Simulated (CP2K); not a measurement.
# BNH6 (SMILES [BH3-][NH3+]): BLYP-D3(BJ)/DZVP-MOLOPT-SR-GTH (core potential)

Aim: the vertical singlet–triplet gap of BNH6 at BLYP-D3(BJ)/DZVP-MOLOPT-SR-GTH (core potential), from 2 runs. 

The results are computed with CP2K 2026.2.

### Step 1. The system as given

The species is BNH6 (8 atoms), meant as a singlet with charge 0. SMILES: `[BH3-][NH3+]`. Geometry: relaxed at PBE0-D4/def2-TZVP.

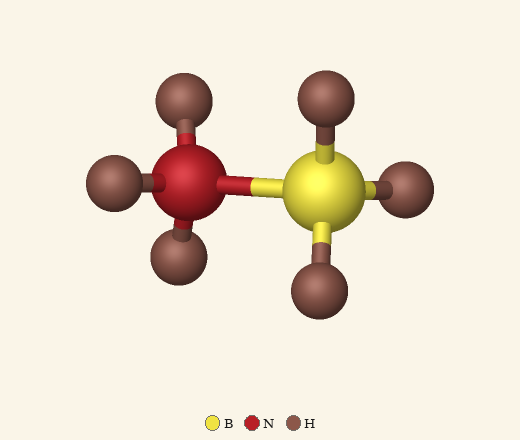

The structure, seen from a chosen angle (boron yellow, nitrogen red, hydrogen brown).

### Step 2. A single-point energy at BLYP-D3(BJ)/DZVP-MOLOPT-SR-GTH (core potential)

The input, calc.inp:

```
&FORCE_EVAL
   METHOD QUICKSTEP
   &DFT
      BASIS_SET_FILE_NAME BASIS_MOLOPT
      POTENTIAL_FILE_NAME GTH_POTENTIALS
      &QS
         METHOD GPW
         EPS_DEFAULT 1.0E-10
      &END QS
      &MGRID
         CUTOFF 400
         REL_CUTOFF 50
         NGRIDS 4
      &END MGRID
      &POISSON
         PERIODIC NONE
         POISSON_SOLVER MULTIPOLE
      &END POISSON
      &SCF
         SCF_GUESS ATOMIC
         EPS_SCF 1.0E-06
         MAX_SCF 80
         ADDED_MOS 3
         &DIAGONALIZATION
            ALGORITHM STANDARD
         &END DIAGONALIZATION
         &MIXING
            METHOD DIRECT_P_MIXING
            ALPHA 0.4
         &END MIXING
      &END SCF
      &XC
         &XC_FUNCTIONAL BLYP
         &END XC_FUNCTIONAL
         &VDW_POTENTIAL
            POTENTIAL_TYPE PAIR_POTENTIAL
            &PAIR_POTENTIAL
               TYPE DFTD3(BJ)
               PARAMETER_FILE_NAME dftd3.dat
               REFERENCE_FUNCTIONAL BLYP
               R_CUTOFF 15
            &END PAIR_POTENTIAL
         &END VDW_POTENTIAL
      &END XC
      &PRINT
         &MOMENTS
            PERIODIC F
            REFERENCE COM
            MAX_MOMENT 1
         &END MOMENTS
         &MO ON
            ENERGIES T
            OCCUPATION_NUMBERS T
            NDIGITS 6
            &EACH
               QS_SCF 0
            &END EACH
            ADD_LAST NUMERIC
         &END MO
         &HIRSHFELD OFF
         &END HIRSHFELD
      &END PRINT
   &END DFT
   &SUBSYS
      &CELL
         ABC 9.5 9.1 9.9
         PERIODIC NONE
      &END CELL
      &COORD
         SCALED T
         B    0.48912632   0.52041209   0.42583333
         N    0.53100000   0.46481868   0.57806566
         H    0.50103158   0.41280769   0.35456061
         H    0.36898947   0.56424725   0.43474242
         H    0.57288421   0.61665385   0.39926768
         H    0.52408421   0.54856593   0.64543939
         H    0.63101053   0.42567582   0.58044949
         H    0.46568421   0.38334615   0.60925758
      &END COORD
      &KIND B
         BASIS_SET DZVP-MOLOPT-SR-GTH-q3
         POTENTIAL GTH-BLYP-q3
      &END KIND
      &KIND N
         BASIS_SET DZVP-MOLOPT-SR-GTH-q5
         POTENTIAL GTH-BLYP-q5
      &END KIND
      &KIND H
         BASIS_SET DZVP-MOLOPT-SR-GTH-q1
         POTENTIAL GTH-BLYP-q1
      &END KIND
   &END SUBSYS
&END FORCE_EVAL

&GLOBAL
   PROJECT_NAME calc
   RUN_TYPE ENERGY
   PRINT_LEVEL MEDIUM
&END GLOBAL
```

Launch:

```sh
$ OMP_NUM_THREADS=1 cp2k.psmp -i calc.inp -o calc.out
```

Output, shortened:

```text
CP2K| version string:                                       CP2K version 2026.2
[...]
 GLOBAL| Method name                                                        CP2K
[...]
 GLOBAL| Run type                                                         ENERGY
[...]
 DFT| Spin restricted Kohn-Sham (RKS) calculation                            RKS
 DFT| Multiplicity                                                             1
[...]
 DFT| Charge                                                                   0
[...]
 FUNCTIONAL| BECKE88:
 FUNCTIONAL| LYP:
[...]
 QS| Method:                                                                 GPW
[...]
 QS| Density cutoff [a.u.]:                                                200.0
[...]
 QS| Relative density cutoff [a.u.]:                                        25.0
[...]
                             - Atoms:                                          8
[...]
                             - Spherical basis functions:                     56
[...]
 Number of electrons:                                                         14
[...]
     1 P_Mix/Diag. 0.40E+00    0.9     1.31993931       -15.5448428077 -1.55E+01
[...]
    14 DIIS/Diag.  0.58E-06    1.0     0.00000033       -16.3016644149 -4.33E-12
  *** SCF run converged in    14 steps ***
[...]
  Overlap energy of the core charge distribution:               0.00000429777756
  Self energy of the core charge distribution:                -39.38109533427816
  Core Hamiltonian energy:                                     12.56332582606558
  Hartree energy:                                              16.26744927507695
  Exchange-correlation energy:                                 -5.74432488559291
  Dispersion energy:                                           -0.00702359395067
  Total energy:                                               -16.30166441490167
[...]
                     Mulliken Population Analysis
 #  Atom  Element  Kind  Atomic population                           Net charge
       1     B        1          3.584342                             -0.584342
       2     N        2          5.028921                             -0.028921
       3     H        3          0.935938                              0.064062
       4     H        3          0.936033                              0.063967
       5     H        3          0.936030                              0.063970
       6     H        3          0.859562                              0.140438
       7     H        3          0.859562                              0.140438
       8     H        3          0.859612                              0.140388
 # Total charge                             14.000000                 -0.000000
[...]
  Dipole moment [Debye]
    X=  0.1274020E+01 Y= -0.1623216E+01 Z=  0.4823267E+01  Total=      5.2461280
 ENERGY| Total FORCE_EVAL ( QS ) energy [hartree]            -16.301664414901666
[...]
```

It took 16 s on 1 thread of Intel Xeon Platinum 8488C (Sapphire Rapids), shared host; peak memory 0.8 GiB.

### Step 3. The triplet at the same level

The input, job.inp:

```
&GLOBAL
 PROJECT_NAME job
 RUN_TYPE ENERGY
 PRINT_LEVEL MEDIUM
&END GLOBAL
&FORCE_EVAL
 METHOD QS
 &DFT
  BASIS_SET_FILE_NAME BASIS_MOLOPT
  POTENTIAL_FILE_NAME GTH_POTENTIALS
  CHARGE 0
  MULTIPLICITY 3
  UNRESTRICTED_KOHN_SHAM T
  &QS
   METHOD GPW
   EPS_DEFAULT 1.0E-10
  &END QS
  &MGRID
   CUTOFF 400
   REL_CUTOFF 50
   NGRIDS 4
  &END MGRID
  &POISSON
   PERIODIC NONE
   POISSON_SOLVER MULTIPOLE
  &END POISSON
  &SCF
   SCF_GUESS ATOMIC
   EPS_SCF 1.0E-06
   MAX_SCF 50
   &OT ON
    MINIMIZER CG
    PRECONDITIONER FULL_SINGLE_INVERSE
   &END OT
   &OUTER_SCF
    EPS_SCF 1.0E-06
    MAX_SCF 10
   &END OUTER_SCF
  &END SCF
  &XC
   &XC_FUNCTIONAL BLYP
   &END XC_FUNCTIONAL
   &VDW_POTENTIAL
    POTENTIAL_TYPE PAIR_POTENTIAL
    &PAIR_POTENTIAL
     TYPE DFTD3(BJ)
     PARAMETER_FILE_NAME dftd3.dat
     REFERENCE_FUNCTIONAL BLYP
     R_CUTOFF 15
    &END PAIR_POTENTIAL
   &END VDW_POTENTIAL
  &END XC
  &PRINT
   &MOMENTS
    PERIODIC F
    REFERENCE COM
    MAX_MOMENT 1
   &END MOMENTS
   &MO_CUBES
    NLUMO 3
    NHOMO -1
    WRITE_CUBE F
   &END MO_CUBES
   &HIRSHFELD OFF
   &END HIRSHFELD
  &END PRINT
 &END DFT
 &SUBSYS
  &CELL
   ABC [angstrom] 9.5 9.1 9.9
   PERIODIC NONE
  &END CELL
  &COORD
   B      4.646700     4.735750     4.215750
   N      5.044500     4.229850     5.722850
   H      4.759800     3.756550     3.510150
   H      3.505400     5.134650     4.303950
   H      5.442400     5.611550     3.952750
   H      4.978800     4.991950     6.389850
   H      5.994600     3.873650     5.746450
   H      4.424000     3.488450     6.031650
  &END COORD
  &KIND B
   BASIS_SET DZVP-MOLOPT-SR-GTH-q3
   POTENTIAL GTH-BLYP-q3
  &END KIND
  &KIND N
   BASIS_SET DZVP-MOLOPT-SR-GTH-q5
   POTENTIAL GTH-BLYP-q5
  &END KIND
  &KIND H
   BASIS_SET DZVP-MOLOPT-SR-GTH-q1
   POTENTIAL GTH-BLYP-q1
  &END KIND
 &END SUBSYS
&END FORCE_EVAL
```

Launch:

```sh
$ OMP_NUM_THREADS=1 cp2k.psmp job.inp > job.out
```

Output, shortened:

```text
CP2K| version string:                                       CP2K version 2026.2
[...]
 GLOBAL| Method name                                                        CP2K
[...]
 GLOBAL| Run type                                                         ENERGY
[...]
 DFT| Spin unrestricted (spin-polarized) Kohn-Sham calculation               UKS
 DFT| Multiplicity                                                             3
[...]
 DFT| Charge                                                                   0
[...]
 FUNCTIONAL| BECKE88:
 FUNCTIONAL| LYP:
[...]
 QS| Method:                                                                 GPW
[...]
 QS| Density cutoff [a.u.]:                                                200.0
[...]
 QS| Relative density cutoff [a.u.]:                                        25.0
[...]
                             - Atoms:                                          8
[...]
                             - Spherical basis functions:                     56
[...]
 Number of electrons:                                                          8
[...]
     1 OT CG       0.80E-01    1.7     0.10400786       -14.1857743500 -1.42E+01
[...]
    41 OT CG       0.22E+00    1.8     0.00000095       -16.0102921693 -1.45E-10
  *** SCF run converged in    41 steps ***
[...]
  Overlap energy of the core charge distribution:               0.00000429777787
  Self energy of the core charge distribution:                -39.38109533427816
  Core Hamiltonian energy:                                     12.63781357893872
  Hartree energy:                                              16.39887149429561
  Exchange-correlation energy:                                 -5.65886261205122
  Dispersion energy:                                           -0.00702359395567
  Total energy:                                               -16.01029216927285
[...]
  Dipole moment [Debye]
    X=  0.6926074E+00 Y= -0.1616995E+00 Z=  0.1390756E+01  Total=      1.5620673
[...]
 HOMO - LUMO gap [eV] :    0.103669
 ENERGY| Total FORCE_EVAL ( QS ) energy [hartree]            -16.010292169272848
[...]
```

Wall time 2 min (1 thread of Intel Xeon Platinum 8488C (Sapphire Rapids), shared host); peak memory 1 GiB.

### Step 4. What came out

Level: BLYP-D3(BJ)/DZVP-MOLOPT-SR-GTH (core potential).

| quantity | value |
| --- | --- |
| singlet: total energy | -16.30166 Eh |
| singlet: dipole moment | 5.25 D |
| singlet: HOMO energy | -6.18 eV |
| singlet: LUMO energy | 1.03 eV |
| singlet: HOMO–LUMO gap | 7.22 eV |
| singlet: dispersion energy | -18.44 kJ/mol |
| triplet: total energy | -16.01029 Eh |
| triplet: dipole moment | 1.56 D |
| triplet: HOMO energy (highest over α and β) | 0.63 eV |
| triplet: dispersion energy | -18.44 kJ/mol |
| triplet: ⟨S²⟩ | 2.003 |
| vertical energy of the triplet above the singlet | 7.929 eV |

What this shows: At this shape the triplet lies 7.93 eV (765 kJ/mol) above the singlet. Mulliken charges (triplet) run from -0.64 on B1 to +0.13 on H6; they depend strongly on the basis.
